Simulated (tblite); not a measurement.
C₅H₈F₂O₂Si: geometry relaxation (part 1 of 4)

C₅H₈F₂O₂Si, computed with GFN2-xTB geometry optimisation, gas phase (tblite 0.8.0).

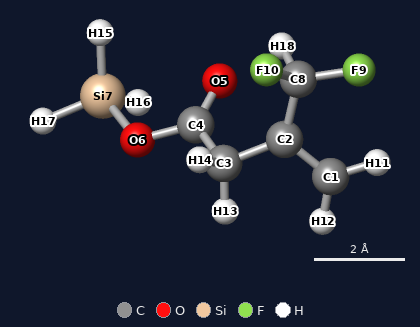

**Figure 1.** The starting structure (ball-and-stick view, seen at an oblique angle; atoms are numbered from 1 in the order of the input).

## The input
```
{"job": {"kind": "relax", "xc": "GFN2-xTB", "basis": "xTB"}, "charge": 0, "multiplicity": 1}
C     -2.141700    -1.441700     0.351100
C     -1.548800    -0.344600    -0.157400
C     -0.438400    -0.595400    -1.114000
C      0.791100    -0.021200    -0.551600
O      0.902100     0.529200     0.561700
O      1.947400    -0.142800    -1.323800
Si     3.432200     0.506800    -0.694100
C     -2.014600     0.969100     0.302800
F     -3.058000     0.876800     1.196600
F     -2.341000     1.747200    -0.800600
H     -2.965100    -1.352900     1.065600
H     -1.829400    -2.430200     0.039100
H     -0.339600    -1.667600    -1.358400
H     -0.767200    -0.038000    -2.045400
H      3.306500     1.935200    -0.385600
H      3.770500    -0.262300     0.535400
H      4.471400     0.256300    -1.694800
H     -1.186000     1.482600     0.797200
```

The first line tells a small driver script what to run in tblite; the rest is the geometry in Å.

Machine: 1 CPU thread, shared host.

Command:
```bash
OMP_NUM_THREADS=1 python <driver script> task.json out
```

## Output
```
step      E/eV     max force
  0    -928.79828    4.304
  1    -929.10725    3.510
  2    -929.25144    1.022
  3    -929.30724    0.564
  4    -929.37083    0.569
  5    -929.38790    0.560
  6    -929.40890    0.442
  7    -929.43871    0.311
  8    -929.45512    0.278
  9    -929.47071    0.247
 10    -929.48049    0.270
 11    -929.48954    0.250
 12    -929.49757    0.233
 13    -929.50439    0.184
 14    -929.50889    0.165
 15    -929.51207    0.121
 16    -929.51423    0.106
 17    -929.51560    0.093
 18    -929.51652    0.075
 19    -929.51732    0.074
 20    -929.51822    0.079
 21    -929.51921    0.068
 22    -929.52031    0.074
 23    -929.52147    0.079
 24    -929.52260    0.078
 25    -929.52356    0.077
 26    -929.52429    0.057
 27    -929.52489    0.064
 28    -929.52548    0.066
 29    -929.52610    0.066
 30    -929.52672    0.067
 31    -929.52729    0.064
 32    -929.52784    0.069
 33    -929.52843    0.073
 34    -929.52915    0.077
 35    -929.53004    0.083
 36    -929.53108    0.091
 37    -929.53220    0.096
 38    -929.53327    0.092
 39    -929.53417    0.075
 40    -929.53490    0.061
 41    -929.53547    0.067
 42    -929.53591    0.074
 43    -929.53625    0.054
 44    -929.53648    0.032
 45    -929.53664    0.032
 46    -929.53676    0.025
 47    -929.53686    0.022
 48    -929.53695    0.019
 49    -929.53702    0.020
 50    -929.53709    0.024
 51    -929.53717    0.026
 52    -929.53725    0.024
 53    -929.53735    0.026
 54    -929.53745    0.021
 55    -929.53752    0.019
 56    -929.53757    0.015
 57    -929.53760    0.018
 58    -929.53765    0.016
 59    -929.53771    0.019
 60    -929.53778    0.018
 61    -929.53783    0.018
 62    -929.53787    0.018
 63    -929.53792    0.019
 64    -929.53797    0.021
 65    -929.53804    0.020
 66    -929.53813    0.023
 67    -929.53821    0.022
 68    -929.53829    0.021
 69    -929.53836    0.021
 70    -929.53844    0.028
 71    -929.53854    0.030
 72    -929.53864    0.021
 73    -929.53869    0.015
 74    -929.53872    0.011
 75    -929.53873    0.010
```

## Trajectory as extended XYZ (Å, eV, eV/Å), 45 of the 76 frames kept, from step=0 to step=75
```
18
Properties=species:S:1:pos:R:3:forces:R:3 step=0 energy=-928.79828
C    -2.1417   -1.4417    0.3511   -0.1960   0.6790   0.0300
C    -1.5488   -0.3446   -0.1574   -1.3270  -3.4310   1.0620
C    -0.4384   -0.5954   -1.1140   -0.8220   1.1920  -1.3650
C     0.7911   -0.0212   -0.5516    3.7180   1.4060   1.6500
O     0.9021    0.5292    0.5617   -0.5550  -1.3390  -2.7760
O     1.9474   -0.1428   -1.3238   -1.0620   0.5690   1.3620
Si    3.4322    0.5068   -0.6941   -0.5130  -0.4810   0.4180
C    -2.0146    0.9691    0.3028    0.2320   0.9470  -0.1250
F    -3.0580    0.8768    1.1966    0.5470   0.4210  -1.1040
F    -2.3410    1.7472   -0.8006   -0.4160  -0.2610   0.8090
H    -2.9651   -1.3529    1.0656    0.4370  -0.2490  -0.3960
H    -1.8294   -2.4302    0.0391   -0.1640   0.1950   0.2410
H    -0.3396   -1.6676   -1.3584    0.0730   0.5720   0.1230
H    -0.7672   -0.0380   -2.0454    0.8490  -0.5420   0.4670
H     3.3065    1.9352   -0.3856   -0.1590  -0.2080  -0.1520
H     3.7705   -0.2623    0.5354   -0.2380   0.2140  -0.4120
H     4.4714    0.2563   -1.6948   -0.4370  -0.0700  -0.1330
H    -1.1860    1.4826    0.7972    0.0330   0.3860   0.3020
18
Properties=species:S:1:pos:R:3:forces:R:3 step=2 energy=-929.25144
C    -2.1596   -1.4551    0.3627    0.1030  -0.1890  -0.1570
C    -1.5654   -0.3960   -0.1452   -0.1030  -0.1360   0.1120
C    -0.4517   -0.5684   -1.1375    0.4250   0.0200   0.4300
C     0.8630   -0.0105   -0.5558   -0.6870   0.3330   0.6800
O     0.8929    0.5181    0.5384    0.0870  -0.2700  -0.5530
O     1.9310   -0.1277   -1.2927    0.8790   0.1320  -0.2300
Si    3.4195    0.4946   -0.6848   -0.0660  -0.0250   0.1950
C    -2.0055    0.9834    0.2976    0.5190  -0.4480  -0.1240
F    -3.0456    0.8899    1.1681    0.0440   0.3960  -0.5160
F    -2.3528    1.7405   -0.7799   -0.3450  -0.0210   0.2430
H    -2.9556   -1.3597    1.0571   -0.3880  -0.1860   0.3430
H    -1.8350   -2.4242    0.0466   -0.1310  -0.3400   0.1540
H    -0.3370   -1.6493   -1.3556    0.0950   0.6090   0.0000
H    -0.7461   -0.0483   -2.0383    0.3160   0.1920  -0.4380
H     3.3017    1.9288   -0.3899   -0.1640  -0.2400  -0.1380
H     3.7638   -0.2572    0.5253   -0.1780   0.0100  -0.1100
H     4.4576    0.2542   -1.6980   -0.5350  -0.0860  -0.0710
H    -1.1841    1.4933    0.8056    0.1300   0.2490   0.1780
18
Properties=species:S:1:pos:R:3:forces:R:3 step=3 energy=-929.30724
C    -2.1618   -1.4635    0.3633    0.1150   0.3180  -0.1490
C    -1.5658   -0.3974   -0.1447   -0.1530  -0.5050   0.1990
C    -0.4461   -0.5660   -1.1322    0.1740   0.2030   0.1070
C     0.8572   -0.0087   -0.5538   -0.0790   0.2200   0.2490
O     0.8939    0.5167    0.5356    0.0670  -0.1210  -0.2480
O     1.9429   -0.1244   -1.2933    0.3020   0.1110  -0.0160
Si    3.4175    0.4932   -0.6815   -0.0260   0.0060   0.1020
C    -1.9972    0.9773    0.2951    0.3350  -0.1670  -0.0160
F    -3.0440    0.8968    1.1583    0.0420   0.3040  -0.4140
F    -2.3587    1.7395   -0.7746   -0.2370  -0.0460   0.1710
H    -2.9601   -1.3629    1.0611   -0.2680  -0.2020   0.2270
H    -1.8376   -2.4281    0.0496   -0.0830  -0.4740   0.1000
H    -0.3353   -1.6388   -1.3554    0.1390   0.3920  -0.0230
H    -0.7399   -0.0462   -2.0443    0.3630   0.0920  -0.1950
H     3.2989    1.9248   -0.3922   -0.1560  -0.1730  -0.1090
H     3.7607   -0.2566    0.5229   -0.1430  -0.0390  -0.0120
H     4.4487    0.2528   -1.6992   -0.4940  -0.0860  -0.0770
H    -1.1820    1.4978    0.8089    0.1020   0.1670   0.1040
18
Properties=species:S:1:pos:R:3:forces:R:3 step=5 energy=-929.38790
C    -2.1727   -1.4796    0.3676    0.2060   0.2920  -0.1630
C    -1.5650   -0.4166   -0.1405   -0.0220  -0.1920   0.1550
C    -0.4356   -0.5460   -1.1266    0.0000   0.0670  -0.1460
C     0.8634    0.0014   -0.5538    0.1220  -0.0090  -0.2550
O     0.8986    0.5143    0.5305    0.1520   0.2420   0.4820
O     1.9638   -0.1123   -1.2884   -0.3220  -0.0580  -0.0840
Si    3.4122    0.4900   -0.6711    0.0620   0.0520  -0.0030
C    -1.9703    0.9660    0.2911   -0.1260   0.1950   0.0990
F    -3.0383    0.9236    1.1208   -0.0940   0.0020   0.1120
F    -2.3785    1.7334   -0.7565    0.1430  -0.0460  -0.1810
H    -2.9751   -1.3799    1.0736   -0.0400  -0.1490   0.0120
H    -1.8483   -2.4545    0.0619   -0.1490  -0.2320   0.1180
H    -0.3232   -1.6038   -1.3570    0.2300  -0.0760  -0.1050
H    -0.7072   -0.0403   -2.0585    0.2290   0.1390   0.0250
H     3.2855    1.9108   -0.4015   -0.1330   0.0910  -0.0120
H     3.7480   -0.2585    0.5199   -0.0490  -0.1500   0.2150
H     4.4072    0.2454   -1.7067   -0.2850  -0.1130  -0.1800
H    -1.1731    1.5130    0.8187    0.0740  -0.0550  -0.0900
18
Properties=species:S:1:pos:R:3:forces:R:3 step=7 energy=-929.43871
C    -2.1724   -1.4852    0.3658    0.0930  -0.0820  -0.0100
C    -1.5553   -0.4230   -0.1339   -0.1670   0.0140   0.0410
C    -0.4288   -0.5307   -1.1315    0.1730  -0.0960   0.2090
C     0.8734    0.0187   -0.5488   -0.2320  -0.0610   0.0700
O     0.9157    0.5231    0.5457    0.1690   0.0750   0.0230
O     1.9516   -0.1099   -1.2950    0.1050   0.1070   0.0500
Si    3.4129    0.4917   -0.6626   -0.2320  -0.1680   0.1200
C    -1.9657    0.9727    0.2962   -0.1090  -0.1100  -0.1010
F    -3.0440    0.9402    1.1099   -0.0280  -0.0480   0.2110
F    -2.3761    1.7250   -0.7629    0.2350  -0.0280  -0.1760
H    -2.9836   -1.4036    1.0785    0.2000   0.0010  -0.1770
H    -1.8698   -2.4867    0.0812   -0.1210   0.2190   0.0770
H    -0.2943   -1.5890   -1.3681    0.1610   0.0370  -0.0570
H    -0.6677   -0.0220   -2.0662    0.0370   0.1880   0.0220
H     3.2648    1.9111   -0.4082   -0.0900   0.1170   0.0210
H     3.7351   -0.2728    0.5367   -0.0770   0.0020  -0.0070
H     4.3561    0.2298   -1.7294   -0.1030  -0.1210  -0.2360
H    -1.1608    1.5169    0.8162   -0.0130  -0.0470  -0.0800
18
Properties=species:S:1:pos:R:3:forces:R:3 step=9 energy=-929.47071
C    -2.1680   -1.4927    0.3649   -0.0010  -0.0720   0.0480
C    -1.5540   -0.4272   -0.1290   -0.0730   0.0160  -0.1340
C    -0.4173   -0.5213   -1.1261    0.0140  -0.0300   0.1660
C     0.8739    0.0309   -0.5382   -0.0480  -0.0490   0.1710
O     0.9395    0.5344    0.5580    0.0320  -0.0040  -0.1290
O     1.9427   -0.1022   -1.2965    0.1010   0.0930   0.1100
Si    3.4017    0.4858   -0.6508   -0.1280  -0.0400  -0.0250
C    -1.9687    0.9732    0.2962    0.0160  -0.1820  -0.1020
F    -3.0491    0.9511    1.1127    0.1160  -0.0250   0.0320
F    -2.3591    1.7155   -0.7790    0.1520  -0.0510  -0.0500
H    -2.9796   -1.4227    1.0727    0.0810   0.1430  -0.0590
H    -1.8933   -2.5033    0.1005    0.0790   0.1640  -0.0840
H    -0.2596   -1.5751   -1.3809    0.0630   0.1190   0.0150
H    -0.6315    0.0032   -2.0666   -0.0420   0.0690   0.2330
H     3.2421    1.9167   -0.4125   -0.0160  -0.0760   0.0180
H     3.7197   -0.2852    0.5513   -0.0790   0.0730  -0.1090
H     4.3047    0.2094   -1.7612   -0.1430  -0.0660  -0.0280
H    -1.1529    1.5157    0.8080   -0.1240  -0.0810  -0.0720
18
Properties=species:S:1:pos:R:3:forces:R:3 step=10 energy=-929.48049
C    -2.1657   -1.4950    0.3652   -0.0210   0.0030   0.0290
C    -1.5561   -0.4288   -0.1303    0.0000  -0.0220  -0.1340
C    -0.4138   -0.5196   -1.1208   -0.0340   0.0160   0.0780
C     0.8730    0.0322   -0.5329    0.0690  -0.0150   0.1240
O     0.9474    0.5386    0.5603   -0.0330   0.0120  -0.0330
O     1.9414   -0.0978   -1.2940   -0.0100   0.0160   0.0590
Si    3.3952    0.4829   -0.6482   -0.0170   0.0480  -0.0790
C    -1.9702    0.9695    0.2939    0.0530  -0.1160  -0.0700
F    -3.0481    0.9529    1.1157    0.1300  -0.0190  -0.0570
F    -2.3495    1.7116   -0.7857    0.0820  -0.0560  -0.0150
H    -2.9758   -1.4244    1.0690   -0.0250   0.1640   0.0320
H    -1.8982   -2.5034    0.1039    0.1520   0.0310  -0.1350
H    -0.2480   -1.5693   -1.3844    0.0290   0.0910   0.0280
H    -0.6226    0.0122   -2.0605   -0.0490   0.0380   0.2630
H     3.2353    1.9172   -0.4130    0.0070  -0.1240   0.0170
H     3.7135   -0.2872    0.5532   -0.0690   0.0670  -0.1000
H     4.2872    0.2019   -1.7713   -0.1610  -0.0460   0.0450
H    -1.1538    1.5129    0.8034   -0.1040  -0.0890  -0.0520
18
Properties=species:S:1:pos:R:3:forces:R:3 step=12 energy=-929.49757
C    -2.1626   -1.4977    0.3663   -0.0480   0.0310  -0.0230
C    -1.5605   -0.4337   -0.1382    0.0830  -0.0860   0.0270
C    -0.4086   -0.5171   -1.1077   -0.0060   0.0440  -0.0460
C     0.8741    0.0324   -0.5195    0.1100   0.0550   0.0060
O     0.9574    0.5473    0.5662   -0.0770   0.0540   0.1820
O     1.9380   -0.0914   -1.2879   -0.1640  -0.1160  -0.0410
Si    3.3843    0.4811   -0.6486    0.0990   0.0950  -0.0910
C    -1.9700    0.9579    0.2855    0.0650   0.0560  -0.0190
F    -3.0395    0.9532    1.1175    0.0350  -0.0290  -0.1510
F    -2.3299    1.7026   -0.7981   -0.0570  -0.0300  -0.0220
H    -2.9715   -1.4164    1.0652   -0.1180   0.1150   0.1010
H    -1.8958   -2.5010    0.1005    0.1680  -0.1060  -0.1220
H    -0.2288   -1.5565   -1.3880   -0.0120  -0.0290   0.0160
H    -0.6133    0.0295   -2.0361   -0.0480   0.0650   0.1300
H     3.2257    1.9116   -0.4123    0.0260  -0.0530   0.0250
H     3.7001   -0.2858    0.5499   -0.0290   0.0240  -0.0310
H     4.2522    0.1873   -1.7848   -0.0960  -0.0320   0.0400
H    -1.1600    1.5030    0.7937    0.0680  -0.0570   0.0170
18
Properties=species:S:1:pos:R:3:forces:R:3 step=14 energy=-929.50889
C    -2.1644   -1.5021    0.3663   -0.0340  -0.0370  -0.0300
C    -1.5590   -0.4416   -0.1412    0.0500  -0.0300   0.1360
C    -0.4030   -0.5132   -1.0982    0.0220  -0.0150  -0.0020
C     0.8781    0.0372   -0.5059   -0.0560   0.0420   0.0220
O     0.9614    0.5559    0.5785   -0.0160   0.0170   0.0920
O     1.9295   -0.0923   -1.2850   -0.0390  -0.0520   0.0330
Si    3.3796    0.4833   -0.6530   -0.0210  -0.0230  -0.0340
C    -1.9646    0.9508    0.2769    0.0350   0.0570  -0.0040
F    -3.0317    0.9528    1.1083   -0.0750  -0.0290  -0.1070
F    -2.3196    1.6939   -0.8086   -0.0690  -0.0100  -0.0440
H    -2.9745   -1.4046    1.0675   -0.0170   0.0020  -0.0110
H    -1.8854   -2.5041    0.0921    0.0480   0.0000  -0.0110
H    -0.2145   -1.5468   -1.3900   -0.0170  -0.0560  -0.0100
H    -0.6084    0.0483   -2.0123   -0.0490   0.0980  -0.0200
H     3.2193    1.9053   -0.4104    0.0270   0.0850   0.0310
H     3.6876   -0.2833    0.5452    0.0060   0.0010   0.0060
H     4.2193    0.1735   -1.7948    0.0430  -0.0410  -0.0770
H    -1.1588    1.4932    0.7881    0.1620  -0.0090   0.0310
18
Properties=species:S:1:pos:R:3:forces:R:3 step=15 energy=-929.51207
C    -2.1662   -1.5045    0.3657   -0.0080  -0.0340  -0.0180
C    -1.5566   -0.4447   -0.1386    0.0240   0.0140   0.1040
C    -0.4010   -0.5120   -1.0959    0.0000  -0.0240   0.0270
C     0.8785    0.0403   -0.5009   -0.0940   0.0060   0.0430
O     0.9619    0.5586    0.5844    0.0010  -0.0070   0.0060
O     1.9256   -0.0942   -1.2835    0.0230   0.0020   0.0790
Si    3.3782    0.4838   -0.6552   -0.0540  -0.0420  -0.0130
C    -1.9617    0.9505    0.2745    0.0210   0.0160   0.0050
F    -3.0313    0.9523    1.1020   -0.0750  -0.0140  -0.0740
F    -2.3189    1.6910   -0.8125   -0.0290  -0.0190  -0.0290
H    -2.9764   -1.4013    1.0683    0.0240  -0.0410  -0.0570
H    -1.8809   -2.5060    0.0894   -0.0010   0.0440   0.0260
H    -0.2106   -1.5451   -1.3909   -0.0160  -0.0210  -0.0150
H    -0.6077    0.0563   -2.0059   -0.0450   0.0720  -0.0190
H     3.2181    1.9053   -0.4091    0.0290   0.0830   0.0210
H     3.6841   -0.2826    0.5441    0.0140   0.0050  -0.0010
H     4.2101    0.1684   -1.7995    0.0670  -0.0380  -0.0930
H    -1.1540    1.4902    0.7875    0.1200  -0.0010   0.0060
18
Properties=species:S:1:pos:R:3:forces:R:3 step=17 energy=-929.51560
C    -2.1679   -1.5069    0.3641    0.0280   0.0100   0.0080
C    -1.5528   -0.4468   -0.1319   -0.0070   0.0360  -0.0030
C    -0.4004   -0.5118   -1.0931   -0.0300   0.0060   0.0250
C     0.8754    0.0428   -0.4945   -0.0320  -0.0350   0.0340
O     0.9614    0.5610    0.5909   -0.0240  -0.0140  -0.0330
O     1.9217   -0.0963   -1.2779    0.0290   0.0300   0.0680
Si    3.3756    0.4834   -0.6591    0.0070   0.0030  -0.0070
C    -1.9581    0.9513    0.2730    0.0000  -0.0230   0.0180
F    -3.0343    0.9507    1.0921   -0.0260   0.0220  -0.0280
F    -2.3191    1.6869   -0.8175    0.0420  -0.0350   0.0070
H    -2.9776   -1.3999    1.0665    0.0130  -0.0750  -0.0540
H    -1.8758   -2.5059    0.0872   -0.0290   0.0260   0.0360
H    -0.2086   -1.5450   -1.3923   -0.0210   0.0430  -0.0150
H    -0.6105    0.0667   -1.9990   -0.0250   0.0020   0.0340
H     3.2193    1.9087   -0.4068    0.0360   0.0000  -0.0080
H     3.6818   -0.2814    0.5426    0.0190   0.0150  -0.0190
H     4.2054    0.1620   -1.8076    0.0230  -0.0140  -0.0340
H    -1.1442    1.4867    0.7866   -0.0030   0.0040  -0.0290
18
Properties=species:S:1:pos:R:3:forces:R:3 step=19 energy=-929.51732
C    -2.1666   -1.5068    0.3638    0.0160   0.0100   0.0180
C    -1.5517   -0.4458   -0.1286   -0.0130  -0.0080  -0.0260
C    -0.4020   -0.5115   -1.0905   -0.0040   0.0270  -0.0050
C     0.8722    0.0414   -0.4902    0.0420  -0.0070   0.0010
O     0.9589    0.5617    0.5932   -0.0520   0.0050   0.0370
O     1.9211   -0.0961   -1.2712   -0.0080  -0.0080  -0.0030
Si    3.3755    0.4836   -0.6618    0.0670   0.0270  -0.0160
C    -1.9569    0.9507    0.2734   -0.0140   0.0000   0.0060
F    -3.0376    0.9510    1.0862    0.0000   0.0340   0.0020
F    -2.3163    1.6830   -0.8197    0.0500  -0.0130  -0.0080
H    -2.9775   -1.4038    1.0621   -0.0380  -0.0540   0.0010
H    -1.8747   -2.5040    0.0881   -0.0010  -0.0330   0.0080
H    -0.2098   -1.5429   -1.3939   -0.0280   0.0330  -0.0160
H    -0.6144    0.0716   -1.9933   -0.0110  -0.0070   0.0330
H     3.2228    1.9105   -0.4061    0.0380  -0.0320  -0.0210
H     3.6825   -0.2797    0.5407    0.0280   0.0130  -0.0150
H     4.2057    0.1584   -1.8131   -0.0220   0.0030   0.0160
H    -1.1399    1.4852    0.7844   -0.0480   0.0110  -0.0110
18
Properties=species:S:1:pos:R:3:forces:R:3 step=20 energy=-929.51822
C    -2.1654   -1.5069    0.3642   -0.0040  -0.0120   0.0180
C    -1.5515   -0.4456   -0.1275   -0.0150  -0.0320  -0.0110
C    -0.4026   -0.5104   -1.0887    0.0150   0.0240  -0.0140
C     0.8712    0.0406   -0.4873    0.0510   0.0180  -0.0090
O     0.9564    0.5622    0.5953   -0.0480   0.0080   0.0620
O     1.9209   -0.0957   -1.2673   -0.0100  -0.0200  -0.0250
Si    3.3769    0.4842   -0.6635    0.0630   0.0160  -0.0160
C    -1.9565    0.9500    0.2737   -0.0220   0.0140  -0.0070
F    -3.0394    0.9524    1.0828    0.0030   0.0330   0.0190
F    -2.3131    1.6802   -0.8214    0.0400   0.0090  -0.0300
H    -2.9784   -1.4078    1.0596   -0.0530  -0.0320   0.0240
H    -1.8745   -2.5039    0.0892    0.0170  -0.0510  -0.0070
H    -0.2107   -1.5402   -1.3954   -0.0270   0.0090  -0.0190
H    -0.6163    0.0746   -1.9892   -0.0070   0.0070   0.0130
H     3.2255    1.9105   -0.4064    0.0380  -0.0220  -0.0230
H     3.6833   -0.2784    0.5391    0.0360   0.0090  -0.0070
H     4.2042    0.1560   -1.8163   -0.0260   0.0070   0.0210
H    -1.1389    1.4847    0.7828   -0.0520   0.0150   0.0100
18
Properties=species:S:1:pos:R:3:forces:R:3 step=22 energy=-929.52031
C    -2.1637   -1.5096    0.3664   -0.0430  -0.0600   0.0070
C    -1.5521   -0.4471   -0.1248   -0.0200  -0.0460   0.0340
C    -0.4029   -0.5064   -1.0845    0.0190  -0.0070  -0.0060
C     0.8712    0.0408   -0.4793    0.0000   0.0470  -0.0030
O     0.9485    0.5637    0.6034    0.0090  -0.0040   0.0370
O     1.9210   -0.0954   -1.2587    0.0120  -0.0030  -0.0070
Si    3.3827    0.4857   -0.6680   -0.0070  -0.0300   0.0040
C    -1.9562    0.9487    0.2732   -0.0290   0.0170  -0.0340
F    -3.0437    0.9585    1.0749    0.0000   0.0230   0.0340
F    -2.3030    1.6739   -0.8277    0.0110   0.0430  -0.0590
H    -2.9838   -1.4198    1.0548   -0.0360   0.0120   0.0360
H    -1.8731   -2.5072    0.0918    0.0400  -0.0390  -0.0200
H    -0.2135   -1.5325   -1.4007   -0.0110  -0.0330  -0.0210
H    -0.6202    0.0838   -1.9789    0.0030   0.0410  -0.0270
H     3.2339    1.9097   -0.4088    0.0350   0.0210  -0.0230
H     3.6873   -0.2750    0.5351    0.0560  -0.0020   0.0130
H     4.1978    0.1500   -1.8244    0.0050   0.0040  -0.0110
H    -1.1389    1.4846    0.7798   -0.0450   0.0140   0.0470
```

Timing: the GFN2-xTB geometry optimisation behind this (18 atoms in its input) took 1 s of wall time on one thread of Arm Neoverse N1, with a peak memory of 0.18 GiB. The machine was shared, so the time is rough.
